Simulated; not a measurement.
## Run report: Si$_{2}$H$_{5}$OF, molecular dynamics (part 1 of 5)

Si$_{2}$H$_{5}$OF, computed with RKS PBE0/def2-SVP.

It belongs to a series of runs on one base structure; here: dynamics from the highest image of the converged band. Figures and captions count atoms from 1; the log counts them from 0 in places.

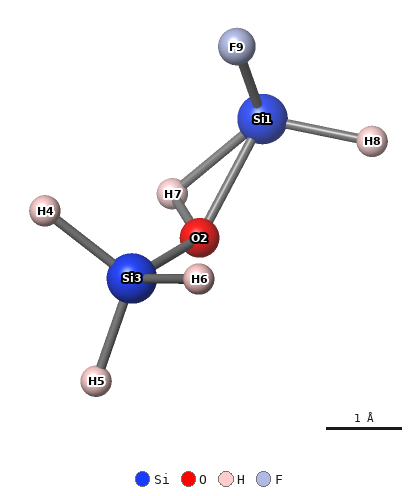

Fig. 1: The structure as given in the input (ball-and-stick view, seen at a tilt; atoms are numbered from 1 in the order of the input). Bond lengths as drawn: F–Si 1.64 Å, H–O 1.24 Å, H–Si 1.49 to 1.65 Å and O–Si 1.70 to 1.87 Å.

### Summary

| quantity | value |
| --- | --- |
| outcome | finished |
| mean temperature over the second half | 1930 K |
| trajectory | 200 steps, 100 fs |
| ensemble | nve |
| temperature in the input | 300.0 K |
| time step | 0.5 fs |
| potential energy (last step) | −20581.9125 eV |
| mean-field energy (last step) | −20581.9125 eV |
| largest force (length of the vector) (last step) | 4.107 eV/Å |
| hardware | 2 threads of Arm Neoverse V1, 24 GiB of memory available, shared host |
| wall time | 5.9 min (CPU time 11 min) |
| peak memory | 0.17 GiB |

### Remarks

So short a trajectory is not equilibrated.

### The input
```yaml
crystal:
  periodic: [false, false, false]
  atoms:
    - { symbol: Si, position_ang: [0.309341, 0.069778, -0.517904] }
    - { symbol: O, position_ang: [0.568603, -0.021796, 1.331734] }
    - { symbol: Si, position_ang: [-0.339795, -0.519621, 2.684149] }
    - { symbol: H, position_ang: [-0.798207, -1.923833, 2.49292] }
    - { symbol: H, position_ang: [0.550204, -0.434131, 3.873814] }
    - { symbol: H, position_ang: [-1.502294, 0.400185, 2.821672] }
    - { symbol: H, position_ang: [1.294015, -0.676042, 0.573291] }
    - { symbol: H, position_ang: [0.111312, 1.543039, -0.771435] }
    - { symbol: F, position_ang: [-1.212782, -0.524277, -0.655241] }
basis:
  gaussian: { orbitals: def2-SVP }
hamiltonian:
  xc: pbe0
md:
  timestep: 0.5
  n_steps: 200
  ensemble: nve
  temperature: 300.0
  initial_velocities: maxwell_boltzmann
  seed: 11869
```

Command:
```bash
dft run input.yaml --threads 2 --pin off --max-ram 3072MiB --backend cpu --events-out ev --progress --plain --runs-dir out
```

### The program's output
```
Engine: dft, aarch64-unknown-linux-gnu
Functional definition: PBE0
  parameter a = 0.25
  parameter kappa = 0.804
  parameter beta = 0.06672455060314922
  exchange = (1 - a)*pbe_x(kappa = kappa, mu = beta*pi^2/3) + a*exact_x
  correlation = pbe_c(beta = beta)
898 factors; integrals over basis functions are off by at most 3.5e-4 eV
mean field evaluation 1: about -20576.1431 eV, gradient 4.9e1 eV
mean field evaluation 2: about -20564.9641 eV, gradient 9.0e1 eV
mean field evaluation 4: about -20580.1923 eV, gradient 5.5e0 eV
mean field evaluation 8: about -20580.2479 eV, gradient 2.6e-2 eV
mean field -20580.24789978 eV, -756.3101605237 hartree, gradient 1.6e-5 eV, S^2 0.000000; 0 other end points of the search recorded, 0 dependent functions left out
the calculation of the forces begins
reference -20580.24792664 eV, -756.3101615111 hartree; 25, 25 occupied and 64, 64 virtual orbitals, 898 factors
md step     0: t =     0.00 fs  T =   300.0 K  F+E_penalty+E_count = -20580.24789978 eV  E_kin = 0.271446 eV  conserved = -20579.97645378 eV  (24 SCF iters)
these checks for a lower state are left out or cut short: starts, cluster_reference, orbital_swaps, neighbouring_geometries, increment
898 factors; integrals over basis functions are off by at most 3.5e-4 eV
mean field evaluation 16: about -20580.2382 eV, gradient 7.0e-1 eV
mean field -20580.24577038 eV, -756.3100822699 hartree, gradient 8.8e-5 eV, S^2 0.000000; 0 other end points of the search recorded, 0 dependent functions left out
the calculation of the forces begins
reference -20580.24579728 eV, -756.3100832583 hartree; 25, 25 occupied and 64, 64 virtual orbitals, 898 factors
md step     1: t =     0.50 fs  T =   297.7 K  F+E_penalty+E_count = -20580.24577038 eV  E_kin = 0.269344 eV  conserved = -20579.97642619 eV  (26 SCF iters)
[... from here on the SCF iterations and repeated set-up lines of each step are left out, up to the last step ...]
md step     2: t =     1.00 fs  T =   290.6 K  F+E_penalty+E_count = -20580.23933132 eV  E_kin = 0.262959 eV  conserved = -20579.97637189 eV  (26 SCF iters)
md step     3: t =     1.50 fs  T =   279.7 K  F+E_penalty+E_count = -20580.22941690 eV  E_kin = 0.253117 eV  conserved = -20579.97629953 eV  (26 SCF iters)
md step     4: t =     2.00 fs  T =   266.3 K  F+E_penalty+E_count = -20580.21715316 eV  E_kin = 0.240934 eV  conserved = -20579.97621947 eV  (26 SCF iters)
md step     5: t =     2.50 fs  T =   251.6 K  F+E_penalty+E_count = -20580.20379677 eV  E_kin = 0.227656 eV  conserved = -20579.97614063 eV  (26 SCF iters)
md step     6: t =     3.00 fs  T =   237.1 K  F+E_penalty+E_count = -20580.19059584 eV  E_kin = 0.214526 eV  conserved = -20579.97606938 eV  (26 SCF iters)
md step     7: t =     3.50 fs  T =   224.0 K  F+E_penalty+E_count = -20580.17868590 eV  E_kin = 0.202676 eV  conserved = -20579.97600941 eV  (26 SCF iters)
md step     8: t =     4.00 fs  T =   213.4 K  F+E_penalty+E_count = -20580.16902762 eV  E_kin = 0.193066 eV  conserved = -20579.97596202 eV  (26 SCF iters)
md step     9: t =     4.50 fs  T =   206.1 K  F+E_penalty+E_count = -20580.16238634 eV  E_kin = 0.186461 eV  conserved = -20579.97592573 eV  (26 SCF iters)
md step    10: t =     5.00 fs  T =   202.8 K  F+E_penalty+E_count = -20580.15935317 eV  E_kin = 0.183456 eV  conserved = -20579.97589703 eV  (26 SCF iters)
md step    11: t =     5.50 fs  T =   203.9 K  F+E_penalty+E_count = -20580.16040310 eV  E_kin = 0.184532 eV  conserved = -20579.97587076 eV  (26 SCF iters)
md step    12: t =     6.00 fs  T =   210.1 K  F+E_penalty+E_count = -20580.16598489 eV  E_kin = 0.190146 eV  conserved = -20579.97583933 eV  (26 SCF iters)
md step    13: t =     6.50 fs  T =   222.0 K  F+E_penalty+E_count = -20580.17664146 eV  E_kin = 0.200847 eV  conserved = -20579.97579416 eV  (26 SCF iters)
md step    14: t =     7.00 fs  T =   240.3 K  F+E_penalty+E_count = -20580.19315123 eV  E_kin = 0.217424 eV  conserved = -20579.97572746 eV  (26 SCF iters)
md step    15: t =     7.50 fs  T =   266.4 K  F+E_penalty+E_count = -20580.21667325 eV  E_kin = 0.241043 eV  conserved = -20579.97563054 eV  (27 SCF iters)
md step    16: t =     8.00 fs  T =   302.1 K  F+E_penalty+E_count = -20580.24888440 eV  E_kin = 0.273385 eV  conserved = -20579.97549940 eV  (24 SCF iters)
md step    17: t =     8.50 fs  T =   350.0 K  F+E_penalty+E_count = -20580.29206154 eV  E_kin = 0.316727 eV  conserved = -20579.97533493 eV  (24 SCF iters)
md step    18: t =     9.00 fs  T =   413.3 K  F+E_penalty+E_count = -20580.34907569 eV  E_kin = 0.373928 eV  conserved = -20579.97514742 eV  (25 SCF iters)
md step    19: t =     9.50 fs  T =   495.4 K  F+E_penalty+E_count = -20580.42324734 eV  E_kin = 0.448291 eV  conserved = -20579.97495676 eV  (24 SCF iters)
md step    20: t =    10.00 fs  T =   600.4 K  F+E_penalty+E_count = -20580.51804086 eV  E_kin = 0.543246 eV  conserved = -20579.97479456 eV  (24 SCF iters)
md step    21: t =    10.50 fs  T =   731.5 K  F+E_penalty+E_count = -20580.63659300 eV  E_kin = 0.661894 eV  conserved = -20579.97469880 eV  (24 SCF iters)
md step    22: t =    11.00 fs  T =   891.3 K  F+E_penalty+E_count = -20580.78113350 eV  E_kin = 0.806424 eV  conserved = -20579.97470921 eV  (24 SCF iters)
md step    23: t =    11.50 fs  T =  1080.3 K  F+E_penalty+E_count = -20580.95238055 eV  E_kin = 0.977521 eV  conserved = -20579.97485919 eV  (24 SCF iters)
md step    24: t =    12.00 fs  T =  1297.3 K  F+E_penalty+E_count = -20581.14902585 eV  E_kin = 1.173854 eV  conserved = -20579.97517203 eV  (24 SCF iters)
md step    25: t =    12.50 fs  T =  1538.2 K  F+E_penalty+E_count = -20581.36740222 eV  E_kin = 1.391751 eV  conserved = -20579.97565099 eV  (24 SCF iters)
md step    26: t =    13.00 fs  T =  1796.1 K  F+E_penalty+E_count = -20581.60143057 eV  E_kin = 1.625152 eV  conserved = -20579.97627904 eV  (24 SCF iters)
md step    27: t =    13.50 fs  T =  2062.1 K  F+E_penalty+E_count = -20581.84288851 eV  E_kin = 1.865873 eV  conserved = -20579.97701567 eV  (24 SCF iters)
md step    28: t =    14.00 fs  T =  2325.6 K  F+E_penalty+E_count = -20582.08201407 eV  E_kin = 2.104207 eV  conserved = -20579.97780689 eV  (24 SCF iters)
md step    29: t =    14.50 fs  T =  2574.9 K  F+E_penalty+E_count = -20582.30836679 eV  E_kin = 2.329791 eV  conserved = -20579.97857542 eV  (23 SCF iters)
md step    30: t =    15.00 fs  T =  2799.1 K  F+E_penalty+E_count = -20582.51192361 eV  E_kin = 2.532680 eV  conserved = -20579.97924335 eV  (23 SCF iters)
md step    31: t =    15.50 fs  T =  2988.9 K  F+E_penalty+E_count = -20582.68419721 eV  E_kin = 2.704456 eV  conserved = -20579.97974140 eV  (23 SCF iters)
md step    32: t =    16.00 fs  T =  3137.8 K  F+E_penalty+E_count = -20582.81916791 eV  E_kin = 2.839140 eV  conserved = -20579.98002795 eV  (24 SCF iters)
md step    33: t =    16.50 fs  T =  3242.3 K  F+E_penalty+E_count = -20582.91380237 eV  E_kin = 2.933705 eV  conserved = -20579.98009756 eV  (24 SCF iters)
md step    34: t =    17.00 fs  T =  3302.4 K  F+E_penalty+E_count = -20582.96804991 eV  E_kin = 2.988068 eV  conserved = -20579.97998205 eV  (24 SCF iters)
md step    35: t =    17.50 fs  T =  3320.7 K  F+E_penalty+E_count = -20582.98435857 eV  E_kin = 3.004628 eV  conserved = -20579.97973099 eV  (24 SCF iters)
md step    36: t =    18.00 fs  T =  3301.8 K  F+E_penalty+E_count = -20582.96693078 eV  E_kin = 2.987529 eV  conserved = -20579.97940176 eV  (24 SCF iters)
md step    37: t =    18.50 fs  T =  3251.3 K  F+E_penalty+E_count = -20582.92090755 eV  E_kin = 2.941861 eV  conserved = -20579.97904645 eV  (24 SCF iters)
md step    38: t =    19.00 fs  T =  3175.1 K  F+E_penalty+E_count = -20582.85164195 eV  E_kin = 2.872938 eV  conserved = -20579.97870364 eV  (27 SCF iters)
md step    39: t =    19.50 fs  T =  3078.8 K  F+E_penalty+E_count = -20582.76415500 eV  E_kin = 2.785754 eV  conserved = -20579.97840070 eV  (25 SCF iters)
md step    40: t =    20.00 fs  T =  2967.0 K  F+E_penalty+E_count = -20582.66278272 eV  E_kin = 2.684632 eV  conserved = -20579.97815059 eV  (27 SCF iters)
md step    41: t =    20.50 fs  T =  2843.7 K  F+E_penalty+E_count = -20582.55101435 eV  E_kin = 2.573057 eV  conserved = -20579.97795699 eV  (27 SCF iters)
md step    42: t =    21.00 fs  T =  2711.8 K  F+E_penalty+E_count = -20582.43148108 eV  E_kin = 2.453667 eV  conserved = -20579.97781424 eV  (27 SCF iters)
md step    43: t =    21.50 fs  T =  2573.3 K  F+E_penalty+E_count = -20582.30607592 eV  E_kin = 2.328368 eV  conserved = -20579.97770813 eV  (27 SCF iters)
md step    44: t =    22.00 fs  T =  2429.8 K  F+E_penalty+E_count = -20582.17617798 eV  E_kin = 2.198557 eV  conserved = -20579.97762141 eV  (27 SCF iters)
md step    45: t =    22.50 fs  T =  2282.7 K  F+E_penalty+E_count = -20582.04293816 eV  E_kin = 2.065404 eV  conserved = -20579.97753456 eV  (27 SCF iters)
md step    46: t =    23.00 fs  T =  2133.2 K  F+E_penalty+E_count = -20581.90759587 eV  E_kin = 1.930168 eV  conserved = -20579.97742763 eV  (27 SCF iters)
md step    47: t =    23.50 fs  T =  1983.3 K  F+E_penalty+E_count = -20581.77177955 eV  E_kin = 1.794494 eV  conserved = -20579.97728591 eV  (27 SCF iters)
md step    48: t =    24.00 fs  T =  1835.3 K  F+E_penalty+E_count = -20581.63772534 eV  E_kin = 1.660622 eV  conserved = -20579.97710341 eV  (27 SCF iters)
md step    49: t =    24.50 fs  T =  1692.6 K  F+E_penalty+E_count = -20581.50835999 eV  E_kin = 1.531476 eV  conserved = -20579.97688408 eV  (27 SCF iters)
md step    50: t =    25.00 fs  T =  1559.0 K  F+E_penalty+E_count = -20581.38722062 eV  E_kin = 1.410577 eV  conserved = -20579.97664379 eV  (27 SCF iters)
md step    51: t =    25.50 fs  T =  1438.7 K  F+E_penalty+E_count = -20581.27821283 eV  E_kin = 1.301810 eV  conserved = -20579.97640322 eV  (28 SCF iters)
md step    52: t =    26.00 fs  T =  1336.3 K  F+E_penalty+E_count = -20581.18527684 eV  E_kin = 1.209092 eV  conserved = -20579.97618493 eV  (28 SCF iters)
md step    53: t =    26.50 fs  T =  1255.5 K  F+E_penalty+E_count = -20581.11203457 eV  E_kin = 1.136025 eV  conserved = -20579.97600912 eV  (28 SCF iters)
md step    54: t =    27.00 fs  T =  1199.8 K  F+E_penalty+E_count = -20581.06147697 eV  E_kin = 1.085583 eV  conserved = -20579.97589378 eV  (27 SCF iters)
md step    55: t =    27.50 fs  T =  1171.3 K  F+E_penalty+E_count = -20581.03568149 eV  E_kin = 1.059819 eV  conserved = -20579.97586261 eV  (27 SCF iters)
md step    56: t =    28.00 fs  T =  1171.0 K  F+E_penalty+E_count = -20581.03546299 eV  E_kin = 1.059509 eV  conserved = -20579.97595380 eV  (27 SCF iters)
md step    57: t =    28.50 fs  T =  1197.6 K  F+E_penalty+E_count = -20581.05984085 eV  E_kin = 1.083617 eV  conserved = -20579.97622402 eV  (27 SCF iters)
md step    58: t =    29.00 fs  T =  1247.3 K  F+E_penalty+E_count = -20581.10528208 eV  E_kin = 1.128545 eV  conserved = -20579.97673714 eV  (25 SCF iters)
md step    59: t =    29.50 fs  T =  1312.3 K  F+E_penalty+E_count = -20581.16489856 eV  E_kin = 1.187365 eV  conserved = -20579.97753358 eV  (27 SCF iters)
md step    60: t =    30.00 fs  T =  1380.9 K  F+E_penalty+E_count = -20581.22807614 eV  E_kin = 1.249502 eV  conserved = -20579.97857411 eV  (27 SCF iters)
md step    61: t =    30.50 fs  T =  1438.6 K  F+E_penalty+E_count = -20581.28135667 eV  E_kin = 1.301693 eV  conserved = -20579.97966404 eV  (27 SCF iters)
md step    62: t =    31.00 fs  T =  1471.2 K  F+E_penalty+E_count = -20581.31158089 eV  E_kin = 1.331173 eV  conserved = -20579.98040795 eV  (27 SCF iters)
md step    63: t =    31.50 fs  T =  1471.6 K  F+E_penalty+E_count = -20581.31176989 eV  E_kin = 1.331491 eV  conserved = -20579.98027880 eV  (27 SCF iters)
md step    64: t =    32.00 fs  T =  1447.3 K  F+E_penalty+E_count = -20581.28846035 eV  E_kin = 1.309548 eV  conserved = -20579.97891212 eV  (27 SCF iters)
md step    65: t =    32.50 fs  T =  1425.1 K  F+E_penalty+E_count = -20581.26602859 eV  E_kin = 1.289453 eV  conserved = -20579.97657536 eV  (27 SCF iters)
md step    66: t =    33.00 fs  T =  1444.5 K  F+E_penalty+E_count = -20581.28146155 eV  E_kin = 1.307032 eV  conserved = -20579.97442919 eV  (27 SCF iters)
md step    67: t =    33.50 fs  T =  1539.5 K  F+E_penalty+E_count = -20581.36693903 eV  E_kin = 1.392996 eV  conserved = -20579.97394267 eV  (27 SCF iters)
md step    68: t =    34.00 fs  T =  1716.7 K  F+E_penalty+E_count = -20581.52897378 eV  E_kin = 1.553269 eV  conserved = -20579.97570478 eV  (27 SCF iters)
md step    69: t =    34.50 fs  T =  1947.1 K  F+E_penalty+E_count = -20581.74060813 eV  E_kin = 1.761788 eV  conserved = -20579.97882018 eV  (27 SCF iters)
md step    70: t =    35.00 fs  T =  2180.2 K  F+E_penalty+E_count = -20581.95435879 eV  E_kin = 1.972663 eV  conserved = -20579.98169531 eV  (27 SCF iters)
md step    71: t =    35.50 fs  T =  2367.2 K  F+E_penalty+E_count = -20582.12515018 eV  E_kin = 2.141904 eV  conserved = -20579.98324645 eV  (24 SCF iters)
md step    72: t =    36.00 fs  T =  2479.1 K  F+E_penalty+E_count = -20582.22649576 eV  E_kin = 2.243153 eV  conserved = -20579.98334294 eV  (27 SCF iters)
md step    73: t =    36.50 fs  T =  2509.6 K  F+E_penalty+E_count = -20582.25322577 eV  E_kin = 2.270759 eV  conserved = -20579.98246721 eV  (27 SCF iters)
md step    74: t =    37.00 fs  T =  2469.0 K  F+E_penalty+E_count = -20582.21517392 eV  E_kin = 2.233986 eV  conserved = -20579.98118784 eV  (24 SCF iters)
md step    75: t =    37.50 fs  T =  2375.2 K  F+E_penalty+E_count = -20582.12904485 eV  E_kin = 2.149146 eV  conserved = -20579.97989920 eV  (24 SCF iters)
md step    76: t =    38.00 fs  T =  2247.6 K  F+E_penalty+E_count = -20582.01250523 eV  E_kin = 2.033718 eV  conserved = -20579.97878724 eV  (24 SCF iters)
md step    77: t =    38.50 fs  T =  2103.5 K  F+E_penalty+E_count = -20581.88119001 eV  E_kin = 1.903283 eV  conserved = -20579.97790733 eV  (24 SCF iters)
md step    78: t =    39.00 fs  T =  1956.6 K  F+E_penalty+E_count = -20581.74766849 eV  E_kin = 1.770412 eV  conserved = -20579.97725655 eV  (25 SCF iters)
md step    79: t =    39.50 fs  T =  1817.5 K  F+E_penalty+E_count = -20581.62133509 eV  E_kin = 1.644518 eV  conserved = -20579.97681698 eV  (24 SCF iters)
md step    80: t =    40.00 fs  T =  1693.2 K  F+E_penalty+E_count = -20581.50857919 eV  E_kin = 1.532005 eV  conserved = -20579.97657422 eV  (24 SCF iters)
md step    81: t =    40.50 fs  T =  1587.6 K  F+E_penalty+E_count = -20581.41297830 eV  E_kin = 1.436468 eV  conserved = -20579.97651060 eV  (24 SCF iters)
md step    82: t =    41.00 fs  T =  1501.9 K  F+E_penalty+E_count = -20581.33557325 eV  E_kin = 1.358979 eV  conserved = -20579.97659466 eV  (25 SCF iters)
md step    83: t =    41.50 fs  T =  1435.2 K  F+E_penalty+E_count = -20581.27539221 eV  E_kin = 1.298628 eV  conserved = -20579.97676373 eV  (25 SCF iters)
md step    84: t =    42.00 fs  T =  1385.4 K  F+E_penalty+E_count = -20581.23043227 eV  E_kin = 1.253514 eV  conserved = -20579.97691858 eV  (25 SCF iters)
md step    85: t =    42.50 fs  T =  1350.8 K  F+E_penalty+E_count = -20581.19918660 eV  E_kin = 1.222256 eV  conserved = -20579.97693094 eV  (25 SCF iters)
md step    86: t =    43.00 fs  T =  1332.7 K  F+E_penalty+E_count = -20581.18255010 eV  E_kin = 1.205873 eV  conserved = -20579.97667738 eV  (24 SCF iters)
md step    87: t =    43.50 fs  T =  1336.6 K  F+E_penalty+E_count = -20581.18551587 eV  E_kin = 1.209400 eV  conserved = -20579.97611550 eV  (24 SCF iters)
md step    88: t =    44.00 fs  T =  1372.9 K  F+E_penalty+E_count = -20581.21759312 eV  E_kin = 1.242236 eV  conserved = -20579.97535748 eV  (24 SCF iters)
md step    89: t =    44.50 fs  T =  1454.6 K  F+E_penalty+E_count = -20581.29087582 eV  E_kin = 1.316179 eV  conserved = -20579.97469728 eV  (24 SCF iters)
md step    90: t =    45.00 fs  T =  1592.6 K  F+E_penalty+E_count = -20581.41555879 eV  E_kin = 1.441052 eV  conserved = -20579.97450632 eV  (24 SCF iters)
md step    91: t =    45.50 fs  T =  1789.8 K  F+E_penalty+E_count = -20581.59449926 eV  E_kin = 1.619468 eV  conserved = -20579.97503132 eV  (24 SCF iters)
md step    92: t =    46.00 fs  T =  2037.4 K  F+E_penalty+E_count = -20581.81972698 eV  E_kin = 1.843485 eV  conserved = -20579.97624159 eV  (24 SCF iters)
md step    93: t =    46.50 fs  T =  2315.6 K  F+E_penalty+E_count = -20582.07302241 eV  E_kin = 2.095159 eV  conserved = -20579.97786306 eV  (24 SCF iters)
md step    94: t =    47.00 fs  T =  2597.7 K  F+E_penalty+E_count = -20582.33001275 eV  E_kin = 2.350439 eV  conserved = -20579.97957395 eV  (24 SCF iters)
md step    95: t =    47.50 fs  T =  2855.6 K  F+E_penalty+E_count = -20582.56499963 eV  E_kin = 2.583805 eV  conserved = -20579.98119473 eV  (24 SCF iters)
md step    96: t =    48.00 fs  T =  3062.6 K  F+E_penalty+E_count = -20582.75385333 eV  E_kin = 2.771134 eV  conserved = -20579.98271962 eV  (24 SCF iters)
md step    97: t =    48.50 fs  T =  3194.3 K  F+E_penalty+E_count = -20582.87449055 eV  E_kin = 2.890304 eV  conserved = -20579.98418658 eV  (24 SCF iters)
md step    98: t =    49.00 fs  T =  3228.6 K  F+E_penalty+E_count = -20582.90676522 eV  E_kin = 2.921297 eV  conserved = -20579.98546781 eV  (24 SCF iters)
md step    99: t =    49.50 fs  T =  3148.4 K  F+E_penalty+E_count = -20582.83478163 eV  E_kin = 2.848704 eV  conserved = -20579.98607727 eV  (25 SCF iters)
md step   100: t =    50.00 fs  T =  2949.7 K  F+E_penalty+E_count = -20582.65416984 eV  E_kin = 2.668963 eV  conserved = -20579.98520635 eV  (24 SCF iters)
md step   101: t =    50.50 fs  T =  2653.8 K  F+E_penalty+E_count = -20582.38343937 eV  E_kin = 2.401232 eV  conserved = -20579.98220745 eV  (24 SCF iters)
md step   102: t =    51.00 fs  T =  2314.9 K  F+E_penalty+E_count = -20582.07205144 eV  E_kin = 2.094532 eV  conserved = -20579.97751952 eV  (24 SCF iters)
md step   103: t =    51.50 fs  T =  2010.7 K  F+E_penalty+E_count = -20581.79250376 eV  E_kin = 1.819364 eV  conserved = -20579.97313970 eV  (24 SCF iters)
md step   104: t =    52.00 fs  T =  1811.8 K  F+E_penalty+E_count = -20581.61083427 eV  E_kin = 1.639323 eV  conserved = -20579.97151085 eV  (24 SCF iters)
md step   105: t =    52.50 fs  T =  1744.7 K  F+E_penalty+E_count = -20581.55195053 eV  E_kin = 1.578638 eV  conserved = -20579.97331295 eV  (23 SCF iters)
md step   106: t =    53.00 fs  T =  1782.4 K  F+E_penalty+E_count = -20581.58963202 eV  E_kin = 1.612792 eV  conserved = -20579.97683985 eV  (24 SCF iters)
md step   107: t =    53.50 fs  T =  1867.8 K  F+E_penalty+E_count = -20581.66984607 eV  E_kin = 1.690051 eV  conserved = -20579.97979482 eV  (24 SCF iters)
```
